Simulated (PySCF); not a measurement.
# C2H7BF2O: spin-spin couplings at several levels of theory

How much do the spin-spin couplings of C2H7BF2O (`C[O+]([BH2-]F)CF`) depend on the level of theory, and what does each level cost?

Computed with PySCF 2.14.0, with density-fitted response routines of our own, on a single molecule in the gas phase. Atoms count from 0, in the outputs and in this text.

### 1 The molecule as given

13 atoms, charge 0, multiplicity 1; geometry from: GFN2-xTB. The atoms were then displaced at random by about 0.01 Å, so the start is not that level's minimum.

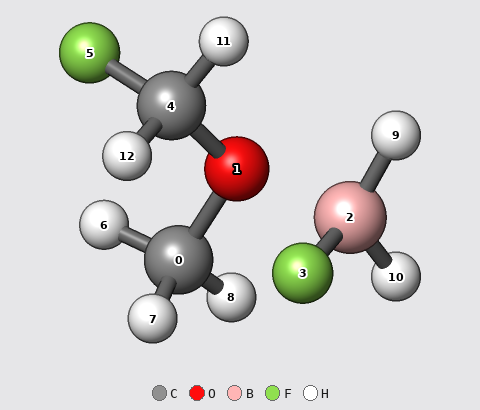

As it starts; carbon grey, oxygen red, boron pink, fluorine green, hydrogen white, atoms numbered.

### 2 Relaxing the molecule at PBE0-D3(BJ)/def2-SVP

The job: settings as JSON, then the geometry in Å.

```
{"job": {"xc": "PBE0", "basis": "def2-SVP", "d3": "d3bj", "grid": 1, "shake": 0.01, "kind": "geom"}, "charge": 0, "multiplicity": 1}
C     -1.164610    -0.764970    -0.118800
O     -0.076020     0.067490    -0.507850
B      1.407310    -0.680800    -0.088140
F      1.399290    -0.629260     1.284750
C     -0.116260     1.333410     0.058590
F     -1.197220     2.018710    -0.420780
H     -2.101920    -0.222470    -0.372670
H     -1.132150    -0.957660     0.940870
H     -1.112150    -1.656170    -0.673740
H      2.236960     0.048110    -0.526470
H      1.316120    -1.771270    -0.514690
H      0.793070     1.883660    -0.224890
H     -0.246600     1.314350     1.153490
```

Command:

```console
OMP_NUM_THREADS=1 python probes_run.py task.json out
```

One launch serves the whole session: the jobs run in the order shown.

The program printed:

```text
step   0  E = -379.51313804  max force = 0.035685
step   1  E = -379.51960631  max force = 0.011934
step   2  E = -379.52024707  max force = 0.004459
step   3  E = -379.52044654  max force = 0.002244
step   4  E = -379.52049116  max force = 0.000962
step   5  E = -379.52052321  max force = 0.001628
step   6  E = -379.52055621  max force = 0.002469
step   7  E = -379.52058917  max force = 0.001868
step   8  E = -379.52061225  max force = 0.001000
step   9  E = -379.52062692  max force = 0.000708
step  10  E = -379.52063608  max force = 0.001024
step  11  E = -379.52064203  max force = 0.000623
step  12  E = -379.52064637  max force = 0.000255
optimisation converged
```

Run time: 61 s. Hardware: 1 thread of Arm Neoverse V2, shared host; peak memory 0.5 GiB.

Relaxation path:

```tsv
step	energy from step 0 (eV)	largest force component (eV/Å)
0	0.0000	1.8350
1	-0.1760	0.6137
2	-0.1934	0.2293
3	-0.1989	0.1154
4	-0.2001	0.0495
5	-0.2010	0.0837
6	-0.2019	0.1270
7	-0.2028	0.0961
8	-0.2034	0.0514
9	-0.2038	0.0364
10	-0.2040	0.0527
11	-0.2042	0.0320
12	-0.2043	0.0131
```

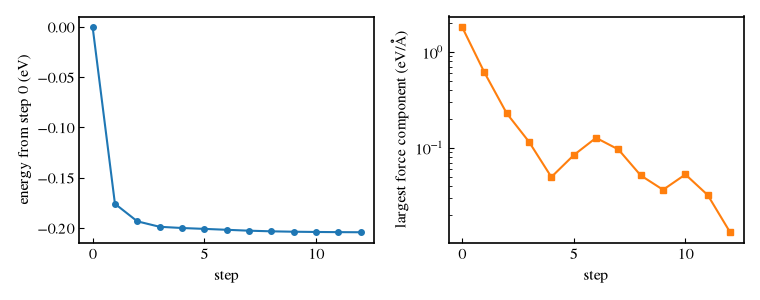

Energy and largest force along the relaxation.

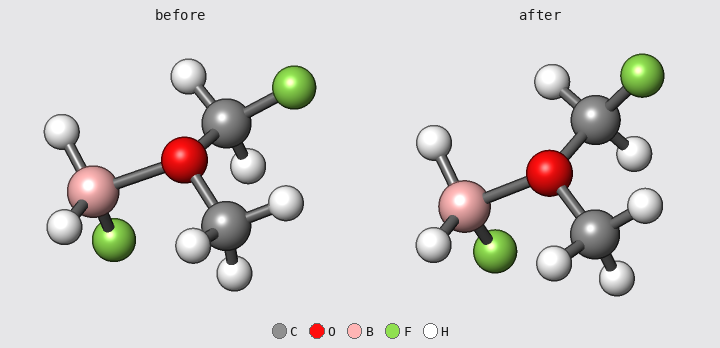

Before and after, at one scale.

Close pairs (by a distance rule), those that changed most:

```tsv
bond	before (Å)	after (Å)	change (Å)
B2–H10	1.174	1.218	+0.044
C0–H8	1.051	1.095	+0.043
B2–H9	1.188	1.220	+0.032
C0–H7	1.078	1.100	+0.023
C4–F5	1.367	1.348	-0.019
O1–C4	1.387	1.406	+0.019
C0–H6	1.112	1.097	-0.016
O1–B2	1.714	1.703	-0.011
```

The end geometry stands in the next job.

```tsv
at the end point	value
point group (found at 0.08 Å tolerance)	C1
rotational constants (GHz, main isotopes)	6.125, 2.168, 1.859
dipole moment (D)	3.38
```

### 3 J couplings: HF/pcJ-1

The job: settings as JSON, then the geometry in Å.

```
{"job": {"kind": "j", "xc": "HF", "basis": "pcJ-1"}, "charge": 0, "multiplicity": 1}
C     -1.152981    -0.788636    -0.097953
O      0.008162    -0.006505    -0.395392
B      1.470303    -0.642059     0.202655
F      1.322548    -0.488079     1.561755
C     -0.148086     1.373502    -0.175164
F     -1.033600     1.861541    -1.066166
H     -2.017668    -0.336171    -0.598390
H     -1.300416    -0.833444     0.991423
H     -0.961754    -1.791170    -0.493308
H      2.275007     0.113225    -0.316876
H      1.401009    -1.788793    -0.203022
H      0.845698     1.812698    -0.332009
H     -0.522262     1.555123     0.846407
```

With the program's defaults for keys left out, this is: HF/pcJ-1 indirect spin-spin coupling, non-relativistic, gas phase.

The program printed:

```text
final grid: 105648 points
cycle   1  E = -378.1039361997  dE =  7.617e-01  |g| = 7.980e-01  |ddm| = 2.540e+00
cycle   2  E = -378.2189484889  dE = -1.150e-01  |g| = 4.390e-01  |ddm| = 6.605e-01
cycle   3  E = -378.2474973730  dE = -2.855e-02  |g| = 6.824e-02  |ddm| = 2.294e-01
cycle   4  E = -378.2487491678  dE = -1.252e-03  |g| = 2.041e-02  |ddm| = 6.532e-02
cycle   5  E = -378.2488600292  dE = -1.109e-04  |g| = 4.388e-03  |ddm| = 2.008e-02
cycle   6  E = -378.2488667189  dE = -6.690e-06  |g| = 1.762e-03  |ddm| = 5.109e-03
cycle   7  E = -378.2488676727  dE = -9.538e-07  |g| = 5.487e-04  |ddm| = 1.816e-03
cycle   8  E = -378.2488677820  dE = -1.093e-07  |g| = 1.096e-04  |ddm| = 6.779e-04
cycle   9  E = -378.2488677875  dE = -5.552e-09  |g| = 2.298e-05  |ddm| = 1.581e-04
cycle  10  E = -378.2488677878  dE = -2.394e-10  |g| = 5.093e-06  |ddm| = 3.262e-05
converged SCF energy = -378.2488677878

Indirect spin-spin couplings (Hz)
  i      j    bonds     total        FC       PSO       DSO        SD
  0 C    1 O    1     -1.287     0.174    -1.323    -0.138         -
  0 C    2 B    2     -0.442    -0.367    -0.068    -0.005    -0.002
  0 C    3 F    3      0.784     0.756     0.128    -0.020    -0.081
  0 C    4 C    2     -3.557    -3.406    -0.136    -0.015         -
  0 C    5 F    3      1.857     2.010     0.058    -0.053    -0.157
  0 C    6 H    1    186.370   185.644    -0.072     0.799         -
  0 C    7 H    1    186.241   185.515    -0.077     0.804         -
  0 C    8 H    1    191.746   191.102    -0.108     0.753         -
  0 C    9 H    3      3.290     3.326     0.369    -0.404         -
  0 C   10 H    3      2.214     2.181    -0.066     0.099         -
  0 C   11 H    3      7.210     7.244     0.585    -0.619         -
  0 C   12 H    3      2.838     2.771     0.007     0.060         -
  1 O    2 B    1     10.776    11.256     0.267    -0.181    -0.566
  1 O    3 F    2    -34.774   -28.358    -2.430    -0.077    -3.909
  1 O    4 C    1     -1.444    -2.593     1.322    -0.173         -
  1 O    5 F    2    -51.880   -37.208    -8.374     0.010    -6.307
  1 O    6 H    2     -0.318     0.197    -0.551     0.036         -
  1 O    7 H    2     -0.955    -0.588    -0.416     0.049         -
  1 O    8 H    2     -4.681    -4.068    -0.606    -0.007         -
  1 O    9 H    2     -8.668    -8.775     0.258    -0.152         -
  1 O   10 H    2     -9.665    -9.747     0.235    -0.152         -
  1 O   11 H    2     -6.825    -6.822     0.030    -0.033         -
  1 O   12 H    2     -0.777    -0.800    -0.024     0.046         -
  2 B    3 F    1    -27.105    -2.257   -25.493     0.653    -0.008
  2 B    4 C    2      0.266     0.316    -0.089     0.037     0.002
  2 B    5 F    3     -0.792    -0.493    -0.113    -0.387     0.201
  2 B    6 H    3      1.966     1.976     0.535    -0.562     0.017
  2 B    7 H    3      0.253     0.321    -0.038    -0.028    -0.002
  2 B    8 H    3      0.425     0.444    -0.155     0.162    -0.026
  2 B    9 H    1    160.383   160.413    -1.183     1.156    -0.003
  2 B   10 H    1    163.565   163.579    -1.176     1.146     0.016
  2 B   11 H    3      0.157     0.187    -0.358     0.369    -0.041
  2 B   12 H    3     -0.069    -0.025     0.104    -0.150     0.002
  3 F    4 C    3     -0.788    -0.717    -0.187     0.109     0.007
  3 F    5 F    4     -1.442    -3.278     4.147    -1.081    -1.230
  3 F    6 H    4     -1.059    -1.182     1.461    -1.345     0.006
  3 F    7 H    4     -0.805    -1.016    -0.600     0.973    -0.161
  3 F    9 H    2     63.903    66.525    -0.612    -0.836    -1.173
  3 F   10 H    2     62.081    64.587    -0.507    -0.863    -1.135
  3 F   11 H    4      0.283    -0.004     0.322     0.148    -0.184
  4 C    5 F    1   -169.898  -186.823     0.799     0.831    15.295
  4 C    6 H    3      2.387     2.448    -0.119     0.057         -
  4 C    7 H    3      0.563     0.615    -0.043    -0.009         -
  4 C    8 H    3      8.290     8.325     0.518    -0.554         -
  4 C    9 H    3      3.880     3.871    -0.198     0.207         -
  4 C   10 H    3      5.419     5.441     0.319    -0.341         -
  4 C   11 H    1    224.389   223.956    -0.776     1.209         -
  4 C   12 H    1    218.673   218.207    -0.770     1.236         -
  5 F    6 H    4     -1.573    -1.867    -0.627     1.220    -0.299
  5 F    8 H    4      0.871     0.827     1.542    -1.341    -0.158
  5 F    9 H    4      0.614     0.569     0.911    -0.768    -0.098
  5 F   10 H    4      4.606     4.529     1.217    -1.189     0.048
  5 F   11 H    2     61.939    63.795     3.477    -1.333    -4.000
  5 F   12 H    2     74.455    76.104     4.048    -1.208    -4.489
  6 H    7 H    2    -21.720   -21.735     2.385    -2.371         -
  6 H    8 H    2    -27.535   -27.498     2.414    -2.451         -
  6 H    9 H    4      1.241     1.346     1.517    -1.622         -
  6 H   10 H    4      0.160     0.249     1.267    -1.356         -
  6 H   11 H    4     -0.895    -0.714     1.988    -2.169         -
  7 H    8 H    2    -26.551   -26.541     2.358    -2.369         -
  7 H    9 H    4     -0.480    -0.323     1.321    -1.478         -
  7 H   11 H    4     -0.997    -0.843     1.609    -1.763         -
  8 H   10 H    4     -0.471    -0.623    -1.719     1.871         -
  8 H   11 H    4      0.839     0.951     2.002    -2.114         -
  8 H   12 H    4     -0.813    -0.687     1.791    -1.917         -
  9 H   10 H    2      2.438     2.416     1.137    -1.115         -
  9 H   11 H    4     -1.230    -1.467    -2.293     2.530         -
  9 H   12 H    4     -0.387    -0.287     0.670    -0.771         -
 10 H   11 H    4     -0.233    -0.135     0.951    -1.049         -
 11 H   12 H    2    -14.988   -15.109     2.093    -1.972         -
```

It took 43 s on 1 thread of Arm Neoverse V2, shared host; peak memory 0.86 GiB.

Couplings of 1 Hz or more over one to four bonds, nine at most for each number, with means over like pairs (isotopes 11B, 13C, 19F, 1H, 17O):

```tsv
pair	bonds	J (Hz)	Fermi contact (Hz)	dihedral (°)
C4–H11	1	221.5	221.1	–
C0–H6	1	188.1	187.4	–
C4–F5	1	-169.9	-186.8	–
B2–H9	1	162.0	162.0	–
B2–F3	1	-27.1	-2.3	–
O1–B2	1	10.8	11.3	–
O1–C4	1	-1.4	-2.6	–
C0–O1	1	-1.3	0.2	–
F5–H11	2	68.2	69.9	–
F3–H9	2	63.0	65.6	–
O1–F5	2	-51.9	-37.2	–
O1–F3	2	-34.8	-28.4	–
H6–H7	2	-25.3	-25.3	–
H11–H12	2	-15.0	-15.1	–
O1–H9	2	-9.2	-9.3	–
O1–H11	2	-3.8	-3.8	–
C0–C4	2	-3.6	-3.4	–
C0–H11	3	5.0	5.0	–
C4–H9	3	4.6	4.7	–
C4–H6	3	3.7	3.8	–
C0–H9	3	2.8	2.8	–
C0–F5	3	1.9	2.0	-67
F5–H9	4	2.6	2.5	–
F3–F5	4	-1.4	-3.3	–
```

Means hide unlike values in this fixed geometry: O1–H11 from -6.8 to -0.8 Hz; C0–H11 from 2.8 to 7.2 Hz; C4–H6 from 0.6 to 8.3 Hz. They hold only if the pairs exchange fast.

The spin-dipole term was solved for some atoms only; pairs without it lack that part.

The response was solved for the nuclei of B, C, F, H alone, so couplings that need other nuclei can be missing.

Quadrupole couplings from the field gradients of the same density:

```tsv
atom	isotope	eQq/h (MHz)	η
O1	17O	11.3	0.73
B2	11B	3.157	0.74
```

### 4 Indirect couplings: LDA/pcJ-1

The job, as its differences from that of step 3:

```diff
@@ -1,2 +1,2 @@
-{"job": {"kind": "j", "xc": "HF", "basis": "pcJ-1"}, "charge": 0, "multiplicity": 1}
+{"job": {"kind": "j", "xc": "LDA", "basis": "pcJ-1"}, "charge": 0, "multiplicity": 1}
 C     -1.152981    -0.788636    -0.097953
```

Level: LDA/pcJ-1 indirect spin-spin coupling, non-relativistic, gas phase.

The program printed:

```text
coarse grid: 10856 points
cycle   1  E = -377.2542397268  dE =  3.894e-01  |g| = 7.158e-01  |ddm| = 2.649e+00
cycle   2  E = -377.0840616453  dE =  1.702e-01  |g| = 1.300e+00  |ddm| = 1.856e+00
cycle   3  E = -377.3363847257  dE = -2.523e-01  |g| = 1.192e-01  |ddm| = 1.315e+00
cycle   4  E = -377.3385559416  dE = -2.171e-03  |g| = 6.293e-02  |ddm| = 1.265e-01
cycle   5  E = -377.3392449556  dE = -6.890e-04  |g| = 2.182e-02  |ddm| = 4.986e-02
cycle   6  E = -377.3393177033  dE = -7.275e-05  |g| = 6.668e-03  |ddm| = 1.629e-02
cycle   7  E = -377.3393251024  dE = -7.399e-06  |g| = 1.606e-03  |ddm| = 4.958e-03
final grid: 105648 points
cycle   8  E = -377.3814136363  dE = -1.894e-04  |g| = 1.153e-02  |ddm| = 2.155e-02
cycle   9  E = -377.3813505029  dE =  6.313e-05  |g| = 2.281e-02  |ddm| = 1.805e-02
cycle  10  E = -377.3814314653  dE = -8.096e-05  |g| = 2.088e-03  |ddm| = 1.355e-02
cycle  11  E = -377.3814319245  dE = -4.591e-07  |g| = 1.325e-03  |ddm| = 2.106e-03
cycle  12  E = -377.3814322818  dE = -3.573e-07  |g| = 2.000e-04  |ddm| = 8.834e-04
cycle  13  E = -377.3814322873  dE = -5.458e-09  |g| = 5.392e-05  |ddm| = 1.508e-04
cycle  14  E = -377.3814322877  dE = -4.575e-10  |g| = 9.900e-06  |ddm| = 3.528e-05
converged SCF energy = -377.3814322877

Indirect spin-spin couplings (Hz)
  i      j    bonds     total        FC       PSO       DSO        SD
  0 C    1 O    1     21.351    23.145    -1.657    -0.138         -
  0 C    2 B    2      0.176     0.312    -0.131    -0.006     0.001
  0 C    3 F    3      1.125     1.428    -0.173    -0.020    -0.111
  0 C    4 C    2     -0.060     0.176    -0.221    -0.015         -
  0 C    5 F    3     -0.235     0.077    -0.146    -0.053    -0.113
  0 C    6 H    1    116.569   115.736    -0.017     0.851         -
  0 C    7 H    1    116.028   115.200    -0.028     0.856         -
  0 C    8 H    1    121.261   120.544    -0.088     0.804         -
  0 C    9 H    3      3.868     3.912     0.359    -0.404         -
  0 C   10 H    3      2.951     2.912    -0.059     0.099         -
  0 C   11 H    3      6.138     6.173     0.582    -0.617         -
  0 C   12 H    3      3.499     3.406     0.032     0.061         -
  1 O    2 B    1     16.352    16.766     0.353    -0.181    -0.587
  1 O    3 F    2     -3.891     3.541    -2.934    -0.079    -4.419
  1 O    4 C    1     25.705    24.050     1.828    -0.173         -
  1 O    5 F    2    -19.128    -2.459   -10.480     0.011    -6.201
  1 O    6 H    2     -2.563    -1.937    -0.659     0.032         -
  1 O    7 H    2     -0.970    -0.479    -0.535     0.044         -
  1 O    8 H    2     -8.180    -7.459    -0.713    -0.008         -
  1 O    9 H    2    -10.113   -10.224     0.264    -0.153         -
  1 O   10 H    2    -11.217   -11.321     0.257    -0.153         -
  1 O   11 H    2    -11.664   -11.752     0.124    -0.036         -
  1 O   12 H    2     -1.025    -1.075     0.009     0.041         -
  2 B    3 F    1   -195.146  -158.534   -37.644     0.664     0.368
  2 B    4 C    2      1.269     1.366    -0.134     0.036     0.001
  2 B    5 F    3     -1.958    -1.176    -0.658    -0.389     0.264
  2 B    6 H    3      2.189     2.207     0.521    -0.562     0.023
  2 B    7 H    3      0.229     0.324    -0.057    -0.029    -0.009
  2 B    8 H    3      0.514     0.535    -0.154     0.162    -0.029
  2 B    9 H    1    111.058   110.896    -1.331     1.207     0.286
  2 B   10 H    1    114.030   113.858    -1.328     1.198     0.302
  2 B   11 H    3      0.487     0.544    -0.379     0.367    -0.045
  2 B   12 H    3     -0.169    -0.119     0.102    -0.149    -0.002
  3 F    4 C    3      0.049     0.702    -0.769     0.109     0.007
  3 F    5 F    4      3.006    -0.228     6.419    -1.084    -2.101
  3 F    6 H    4     -0.401    -0.530     1.409    -1.339     0.059
  3 F    8 H    4      0.582    -0.095     1.316    -0.482    -0.156
  3 F    9 H    2     34.800    38.403    -2.191    -0.828    -0.584
  3 F   10 H    2     31.868    35.262    -1.980    -0.855    -0.559
  3 F   11 H    4      0.569     0.145     0.412     0.151    -0.138
  4 C    5 F    1   -313.335  -321.794    -5.451     0.833    13.076
  4 C    6 H    3      1.824     1.912    -0.145     0.057         -
  4 C    7 H    3      0.415     0.472    -0.050    -0.007         -
  4 C    8 H    3      6.472     6.510     0.513    -0.552         -
  4 C    9 H    3      5.116     5.113    -0.205     0.208         -
  4 C   10 H    3      6.187     6.211     0.316    -0.340         -
  4 C   11 H    1    142.849   142.450    -0.881     1.280         -
  4 C   12 H    1    139.765   139.324    -0.865     1.306         -
  5 F    6 H    4      0.749     0.339    -0.546     1.228    -0.271
  5 F    7 H    4      2.542     1.761     2.117    -0.969    -0.366
  5 F    8 H    4      3.776     3.711     1.512    -1.333    -0.114
  5 F    9 H    4      1.704     1.587     0.967    -0.769    -0.081
  5 F   10 H    4      6.435     6.480     1.074    -1.187     0.068
  5 F   11 H    2     34.555    35.160     3.385    -1.304    -2.686
  5 F   12 H    2     47.825    48.245     3.818    -1.179    -3.059
  6 H    7 H    2     -4.772    -4.843     2.368    -2.297         -
  6 H    8 H    2     -8.119    -8.138     2.401    -2.382         -
  6 H    9 H    4      1.155     1.256     1.514    -1.615         -
  6 H   10 H    4      0.380     0.463     1.266    -1.350         -
  6 H   11 H    4     -0.421    -0.239     1.976    -2.159         -
  6 H   12 H    4      0.331     0.433    -0.056    -0.046         -
  7 H    8 H    2     -7.848    -7.890     2.338    -2.297         -
  7 H    9 H    4     -0.382    -0.229     1.320    -1.473         -
  7 H   11 H    4     -0.622    -0.475     1.604    -1.751         -
  8 H    9 H    4      0.274     0.377     0.964    -1.067         -
  8 H   10 H    4     -0.262    -0.399    -1.733     1.870         -
  8 H   11 H    4      0.833     0.949     1.986    -2.102         -
  8 H   12 H    4     -0.474    -0.356     1.789    -1.907         -
  9 H   10 H    2      4.293     4.250     1.125    -1.081         -
  9 H   11 H    4     -0.557    -0.772    -2.305     2.520         -
  9 H   12 H    4     -0.285    -0.193     0.670    -0.762         -
 11 H   12 H    2     -2.094    -2.248     2.032    -1.877         -
```

Run time: 18 s. Hardware: 1 thread of Arm Neoverse V2, shared host; peak memory 0.76 GiB.

Key values: J(C4,F5) -313.3 Hz, J(B2,F3) -195.1 Hz, J(C4,H11) 141.3 Hz (means over like pairs).

(Continued in part 2 of 4.)
